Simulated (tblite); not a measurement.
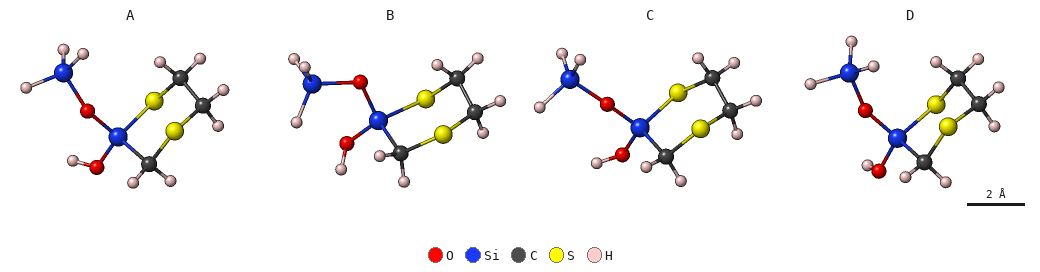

4 geometries from one relaxation of C₃H₁₀O₂S₂Si₂, in shuffled order. The picture is a ball-and-stick view, seen face on.

Method: tblite 0.8.0, GFN2-xTB geometry optimisation, gas phase. 

Question: Put them in the order of the run, from the start to the converged end.

Answer: B, C, A, D. They are steps 0, 63, 100, 175, at +123.6 kJ/mol, +13.7 kJ/mol, +6.75 kJ/mol relative to the last. The atom that moves furthest after the best rigid fit is an H atom (1.72 Å). By element the largest moves are H 1.72 Å, O 1.18 Å, Si 0.75 Å, C 0.68 Å, S 0.67 Å. Among the contacts that change: Si–Si 2.858 → 3.172 Å, O–Si 1.704 → 1.612 Å, O–Si 1.709 → 1.633 Å, H–O 0.999 → 0.954 Å. Among the angles between lasting bonds that change: Si–O–Si 113.7° → 155.6°, C–S–C 114.6° → 100.8°, O–Si–H 113.6° → 102.7°. Among other motions, torsion angles change about O–Si by about 165°. Over 175 geometry steps the energy falls by 123.6 kJ/mol. The run took 1.9 s on 1 thread of AMD EPYC 9R45 96-Core Processor, on a shared host.
